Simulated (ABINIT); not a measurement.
Consider ScH3, space group Pm-3m.

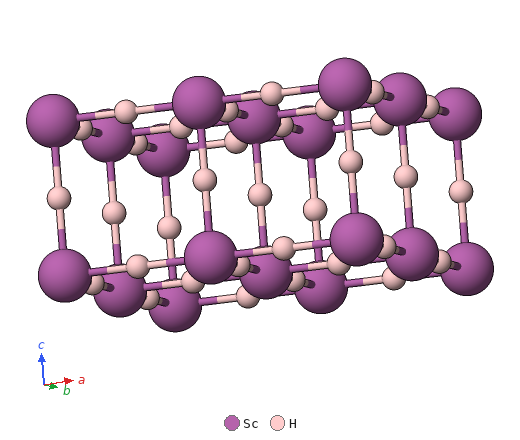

The structure (scandium purple, hydrogen pink). 2×2×1 cells are drawn. Some periodic images of atoms are drawn too.

```xyz
4
Lattice="3.8214 0.0000 0.0000 0.0000 3.8214 0.0000 0.0000 0.0000 3.8214" Properties=species:S:1:pos:R:3 pbc="T T T"
Sc    0.0000    0.0000    0.0000
H     1.9107    0.0000    0.0000
H     0.0000    1.9107    0.0000
H     0.0000    0.0000    1.9107
```

Method: DFT LDA, scalar-relativistic, plane waves, PseudoDojo norm-conserving pseudopotentials (ABINIT 10.8.3). Settings: cutoff 35 Ha, 6×6×6 k-mesh, nonlocal form Legendre, fixed occupations, q point (0, 0, 0), field response on, Raman on, tolvrs 1.00e-10.

The structure was built from a prototype and need not be the compound's stable phase.

Question: Give the Born charge (rows field, columns displacement), before the sum rule at this level of theory.

Neutrality makes the Born charges add up to zero, which they do to 0.01 e. The most electronegative element, H, alone carries negative charge. Symmetry leaves 2 kinds of site among the 4 atoms, and equivalent atoms share their principal values. Mean Born charge (rows field, columns displacement), before the sum rule: Sc1 2.90, H2 -0.96 e.

Born charge (rows field, columns displacement), before the sum rule (e), principal values of the symmetric part by kind of site:

| atom | atoms with these values | low | middle | high | mean |
| --- | --- | --- | --- | --- | --- |
| Sc1 | 1 | 2.90 | 2.90 | 2.90 | 2.90 |
| H2 | 3 | -1.66 | -0.61 | -0.61 | -0.96 |

In full for H2:

```
-1.66  0.00  0.00
 0.00 -0.61  0.00
 0.00  0.00 -0.61
```

Measured cost of this study's runs, whether or not they are used above (ABINIT, LDA, ScH3, 4 atoms, k-mesh 6×6×6, cutoff 35 Ha), all on 4 MPI ranks of Arm Neoverse V2, shared host:

| run | wall time |
| --- | --- |
| single point | 5.2 s |
| zone-centre linear response | 5.1 min |

Each time is that of one step. Some steps read the files of earlier runs, which need not all be listed here.

[Host names and launcher messages were left out of these logs when they were recorded.]

[Logs are printed without paths, hosts, clocks, repeated set-up lines and the standing remarks that a program may print on its own settings, such as how far it seeks lower states.]

[Hosts, paths, dates, database ids (printed as entryN), source tags and the programs' standing remarks are cut or masked in the printed files.]
